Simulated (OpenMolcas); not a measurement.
## C6H10O2: single-point calculation (part 1 of 3)

C6H10O2 (methyl cyclobutanecarboxylate), computed with CASSCF/ANO-RCC-VDZ, DKH2 (OpenMolcas 26.06).

The geometry comes from this level: GFN2-xTB.

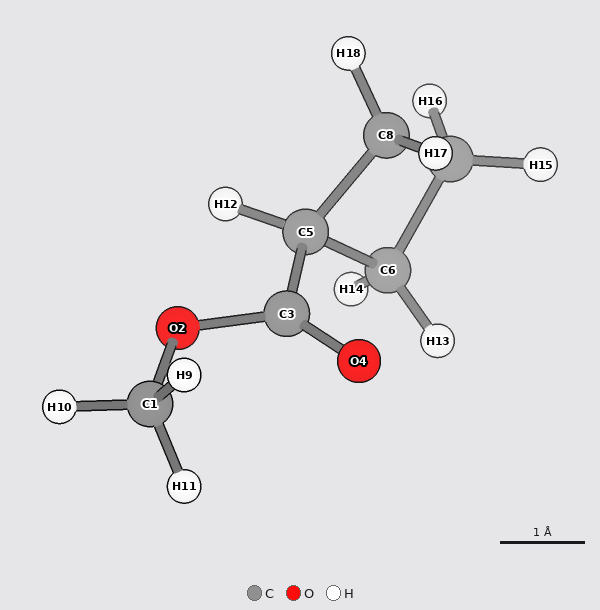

Fig. 1: The structure (ball-and-stick view, seen at a tilt; atoms are numbered from 1 in the order of the input). Bond lengths as drawn: C–C 1.50 to 1.54 Å, C–H 1.09 Å and C–O 1.20 to 1.42 Å.

The input:
```
* C6H10O2 CASSCF
&GATEWAY
Coord = geom.xyz
Basis = ANO-RCC-MB
Group = NoSym
&SEWARD
&RASSCF
FileOrb = $CurrDir/step1.ScfOrb
Spin = 1
Nactel = 4 0 0
Inactive = 29
Ras2 = 4
OrbListing = Nothing
>>> COPY $Project.RunFile RUNFIL1
>>> COPY $Project.RasOrb INPORB
&GATEWAY
Coord = geom.xyz
Basis = ANO-RCC-VDZ
Group = NoSym
RICD
&SEWARD
>>> COPY $Project.RunFile RUNFIL2
&EXPBAS
&RASSCF
FileOrb = $Project.ExpOrb
Spin = 1
Nactel = 4 0 0
Inactive = 29
Ras2 = 4
OrbListing = Nothing
```

File geom.xyz:
```
18

C      0.887350    -2.805670    -1.331110
O     -0.006330    -1.907560    -0.687310
C      0.469660    -0.680020    -0.432620
O      1.584140    -0.328850    -0.720120
C     -0.561460     0.175440     0.248100
C     -0.760660     1.579440    -0.360910
C     -0.624840     2.198260     1.036420
C     -0.095630     0.854440     1.554380
H      1.766330    -2.977200    -0.706500
H      0.336760    -3.730920    -1.479140
H      1.212650    -2.393750    -2.288550
H     -1.486110    -0.389850     0.357260
H      0.065330     1.845440    -1.017380
H     -1.704020     1.739290    -0.877880
H      0.054660     3.042120     1.120410
H     -1.584330     2.468670     1.471980
H      0.988760     0.839540     1.643810
H     -0.542250     0.471190     2.469160
```

Machine: 1 thread of Arm Neoverse V1, 24 GiB of memory available, shared host.

Launch command:
```bash
export MOLCAS_MEM=1860
pymolcas step2.inp > step2.log
```

Output:
```
--- Start Module: gateway ---

                                              &GATEWAY

                       available to each process: 1.9 GB of memory, 1 thread

++    Symmetry information:
      ---------------------

                    Character Table for C1

                             E
                    a        1  x, y, xy, Rz, z, xz, Ry, yz, Rx, I
--

++    Basis set information:
      ----------------------

      Basis set label: C.ANO-RCC...2S1P.

      Electronic valence basis set:
      ------------------
      Associated Effective Charge   6.000000 au
      Associated Actual Charge      6.000000 au
      Nuclear Model: Point charge

      Shell  nPrim  nBasis  Cartesian Spherical Contaminant
         s      14       2        X
         p       9       1        X

      Basis set label: O.ANO-RCC...2S1P.

      Electronic valence basis set:
      ------------------
      Associated Effective Charge   8.000000 au
      Associated Actual Charge      8.000000 au
      Nuclear Model: Point charge

      Shell  nPrim  nBasis  Cartesian Spherical Contaminant
         s      14       2        X
         p       9       1        X

      Basis set label: C.ANO-RCC...2S1P.

      Electronic valence basis set:
      ------------------
      Associated Effective Charge   6.000000 au
      Associated Actual Charge      6.000000 au
      Nuclear Model: Point charge

      Shell  nPrim  nBasis  Cartesian Spherical Contaminant
         s      14       2        X
         p       9       1        X

      Basis set label: O.ANO-RCC...2S1P.

      Electronic valence basis set:
      ------------------
      Associated Effective Charge   8.000000 au
      Associated Actual Charge      8.000000 au
      Nuclear Model: Point charge

      Shell  nPrim  nBasis  Cartesian Spherical Contaminant
         s      14       2        X
         p       9       1        X

      Basis set label: C.ANO-RCC...2S1P.

      Electronic valence basis set:
      ------------------
      Associated Effective Charge   6.000000 au
      Associated Actual Charge      6.000000 au
      Nuclear Model: Point charge

      Shell  nPrim  nBasis  Cartesian Spherical Contaminant
         s      14       2        X
         p       9       1        X

      Basis set label: H.ANO-RCC...1S.

      Electronic valence basis set:
      ------------------
      Associated Effective Charge   1.000000 au
      Associated Actual Charge      1.000000 au
      Nuclear Model: Point charge

      Shell  nPrim  nBasis  Cartesian Spherical Contaminant
         s       8       1        X
--

++    Molecular structure info:
      -------------------------

                    ************************************************
                    **** Cartesian Coordinates / bohr, angstrom ****
                    ************************************************

     Center  Label                x              y              z                     x              y              z
        1      C1               1.676848      -5.301948      -2.515433              0.887350      -2.805670      -1.331110
        2      O2              -0.011962      -3.604766      -1.298828             -0.006330      -1.907560      -0.687310
        3      C3               0.887529      -1.285052      -0.817533              0.469660      -0.680020      -0.432620
        4      O4               2.993591      -0.621436      -1.360830              1.584140      -0.328850      -0.720120
        5      C5              -1.061006       0.331534       0.468841             -0.561460       0.175440       0.248100
        6      C6              -1.437439       2.984709      -0.682021             -0.760660       1.579440      -0.360910
        7      C7              -1.180776       4.154109       1.958550             -0.624840       2.198260       1.036420
        8      C8              -0.180715       1.614658       2.937352             -0.095630       0.854440       1.554380
        9      H9               3.337880      -5.626093      -1.335092              1.766330      -2.977200      -0.706500
       10      H10              0.636384      -7.050417      -2.795170              0.336760      -3.730920      -1.479140
       11      H11              2.291576      -4.523532      -4.324733              1.212650      -2.393750      -2.288550
       12      H12             -2.808341      -0.736710       0.675124             -1.486110      -0.389850       0.357260
       13      H13              0.123456       3.487376      -1.922570              0.065330       1.845440      -1.017380
       14      H14             -3.220131       3.286782      -1.658953             -1.704020       1.739290      -0.877880
       15      H15              0.103292       5.748774       2.117268              0.054660       3.042120       1.120410
       16      H16             -2.993950       4.665110       2.781639             -1.584330       2.468670       1.471980
       17      H17              1.868486       1.586501       3.106351              0.988760       0.839540       1.643810
       18      H18             -1.024704       0.890420       4.666036             -0.542250       0.471190       2.469160

                    *************************************************
                    **** InterNuclear Distances / bohr, angstrom ****
                    *************************************************

     Atom centers         bohr        angstrom
   15 H15       7 C7      2.053528        1.086680
   10 H10       1 C1      2.053768        1.086807
   14 H14       6 C6      2.055148        1.087538
   18 H18       8 C8      2.055526        1.087737
   16 H16       7 C7      2.055771        1.087867
   13 H13       6 C6      2.056217        1.088103
   17 H17       8 C8      2.056350        1.088173
   12 H12       5 C5      2.058367        1.089241
    9 H9        1 C1      2.063323        1.091864
   11 H11       1 C1
    4 O4        3 C3      2.273995        1.203346
    3 C3        2 O2      2.534128        1.341003
    2 O2        1 C1      2.685635        1.421177
    5 C5        3 C3      2.839875        1.502797
    7 C7        6 C6      2.899308        1.534248
    8 C8        7 C7      2.899482        1.534340
    6 C6        5 C5      2.916423        1.543305
    8 C8        5 C5      2.918025        1.544152
   16 H16      15 H15     3.347928        1.771647
   11 H11       9 H9      3.353855        1.774784
   18 H18      17 H17     3.359716        1.777885
   14 H14      13 H13     3.359956        1.778012
   10 H10       9 H9      3.385056        1.791295
   11 H11      10 H10     3.385908        1.791745
   10 H10       2 O2      3.812073        2.017262
   11 H11       2 O2      3.912355        2.070329
    9 H9        2 O2      3.912610        2.070464
   12 H12       3 C3      4.023451        2.129118
    8 C8        6 C6      4.068939        2.153190
    7 C7        5 C5      4.104347        2.171927
   13 H13       5 C5      4.132933        2.187054
   17 H17       5 C5      4.136825        2.189113
   17 H17       7 C7      4.148260        2.195165
   13 H13       7 C7      4.148330        2.195202
   16 H16       6 C6      4.152519        2.197418
   16 H16       8 C8      4.152566        2.197443
   12 H12       8 C8      4.189395        2.216932
   12 H12       6 C6      4.191679        2.218141
   15 H15       8 C8      4.224229        2.235366
   15 H15       6 C6      4.224917        2.235730
   14 H14       5 C5      4.233535        2.240290
   18 H18       5 C5      4.234397        2.240746
    4 O4        2 O2      4.235262        2.241204
   14 H14       7 C7      4.242352        2.244956
   18 H18       7 C7      4.243408        2.245515
    3 C3        1 C1      4.431856        2.345237
    5 C5        2 O2      4.440676        2.349904
   12 H12       2 O2      4.465643        2.363116
    5 C5        4 O4      4.549241        2.407355
   17 H17      15 H15     4.628035        2.449051
   15 H15      13 H13     4.629753        2.449960
   16 H16      14 H14     4.655084        2.463364
   18 H18      16 H16     4.655874        2.463783
   18 H18      12 H12     4.664364        2.468275
   14 H14      12 H12     4.669686        2.471091
    8 C8        3 C3      4.862985        2.573381
    6 C6        3 C3      4.863609        2.573711
   11 H11       4 O4      4.950141        2.619502
   13 H13       3 C3      4.957921        2.623619
   17 H17       3 C3      4.960338        2.624898
   11 H11       3 C3      4.975897        2.633131
    4 O4        1 C1      4.997410        2.644516
    9 H9        3 C3      5.011659        2.652056
    9 H9        4 O4      5.016551        2.654644
   13 H13       4 O4      5.043369        2.668836
   17 H17       4 O4      5.108478        2.703290
   13 H13       8 C8      5.217129        2.760786
   17 H17       6 C6      5.218801        2.761671
   16 H16       5 C5      5.278749        2.793394
   12 H12       7 C7      5.311898        2.810935
   15 H15      14 H14     5.600571        2.963694
   18 H18      15 H15     5.601089        2.963968
   17 H17      13 H13     5.652300        2.991068
--

            Nuclear Potential Energy            385.55189098 au

--- Stop Module: gateway /rc=_RC_ALL_IS_WELL_ ---

--- Start Module: seward ---

                                              &SEWARD

                       available to each process: 1.9 GB of memory, 1 thread

               SEWARD will generate:
                  Multipole Moment integrals up to order  2
                  Kinetic Energy integrals
                  Nuclear Attraction integrals (point charge)
                  One-Electron Hamiltonian integrals
                  Velocity integrals
                  Relativistic Douglas-Kroll-Hess integrals:
                    - Parametrization         : EXP
                    - DKH order of Hamiltonian: 2
                    - DKH order of Properties : 0
                         - multipole moment operators
                         - electric potential operators
                         - contact operators
                  Orbital angular momentum around (  0.2669  -0.3145  -0.2194 )
                  Velocity quadrupole around (  0.2669  -0.3145  -0.2194 )
                  Atomic mean-field integrals
                  Two-Electron Repulsion integrals

                   Integrals are discarded if absolute value <: 1.00E-14
                   Integral cutoff threshold is set to       <: 1.00E-16

            Nuclear Potential Energy            385.55189098 au

      Basis set specifications :
      Symmetry species         a
      Basis functions           50

--- Stop Module: seward /rc=_RC_ALL_IS_WELL_ ---
--- Module seward spent 10 seconds ---

--- Start Module: rasscf ---

                                              &RASSCF

                       available to each process: 1.9 GB of memory, 1 thread

      Header of the ONEINT file:
      --------------------------

      OrdInt status: non-squared

      Cartesian coordinates in angstrom:
      -----------------------------------------------------
      No.  Label        X            Y            Z
      -----------------------------------------------------
       1   C1         0.88735000  -2.80567000  -1.33111000
       2   O2        -0.00633000  -1.90756000  -0.68731000
       3   C3         0.46966000  -0.68002000  -0.43262000
       4   O4         1.58414000  -0.32885000  -0.72012000
       5   C5        -0.56146000   0.17544000   0.24810000
       6   C6        -0.76066000   1.57944000  -0.36091000
       7   C7        -0.62484000   2.19826000   1.03642000
       8   C8        -0.09563000   0.85444000   1.55438000
       9   H9         1.76633000  -2.97720000  -0.70650000
      10   H10        0.33676000  -3.73092000  -1.47914000
      11   H11        1.21265000  -2.39375000  -2.28855000
      12   H12       -1.48611000  -0.38985000   0.35726000
      13   H13        0.06533000   1.84544000  -1.01738000
      14   H14       -1.70402000   1.73929000  -0.87788000
      15   H15        0.05466000   3.04212000   1.12041000
      16   H16       -1.58433000   2.46867000   1.47198000
      17   H17        0.98876000   0.83954000   1.64381000
      18   H18       -0.54225000   0.47119000   2.46916000
      -----------------------------------------------------
      Nuclear repulsion energy =  385.55189098

++    Wave function specifications:
      -----------------------------

      Number of closed shell electrons          58
      Number of electrons in active shells       4
      Max number of holes in RAS1 space          0
      Max nr of electrons in RAS3 space          0
      Number of inactive orbitals               29
      Number of active orbitals                  4
      Number of secondary orbitals              17
      Spin quantum number                      0.0
      State symmetry                             1
--

++    Orbital specifications:
      -----------------------

      Symmetry species                           1
                                                 a
      Frozen orbitals                            0
      Inactive orbitals                         29
      Active orbitals                            4
      RAS1 orbitals                              0
      RAS2 orbitals                              4
      RAS3 orbitals                              0
      Secondary orbitals                        17
      Deleted orbitals                           0
      Number of basis functions                 50
--

++    CI expansion specifications:
      ----------------------------

      Number of CSFs                            20
      Number of spin combinations               21
      Number of determinants                    36
      Number of root(s) required                 1
      Root chosen for geometry opt.              1
      CI root used                               1

      highest root included in the CI            1
      max. size of the explicit Hamiltonian     20
--

++    Optimization specifications:
      ----------------------------

      RASSCF algorithm: Conventional
      Maximum number of macro iterations       200
      Maximum number of SX iterations          100
      Threshold for RASSCF energy            1.000E-08
      Threshold for max MO rotation          1.000E-01
      Threshold for max BLB element          1.000E-04
      Level shift parameter                  5.000E-01
      Make Quasi-Newton update
--

      The MO-coefficients are taken from the file:
      step1.ScfOrb
      Title: SCF orbitals

      Total molecular charge    0.00

      ************************************************************************************************************************
      *                                            Wave function control section                                             *
      ************************************************************************************************************************
```

The OpenMolcas run behind this (18 atoms in its input) took 19 s on one thread of Arm Neoverse V1. The machine was shared, so the time is rough.
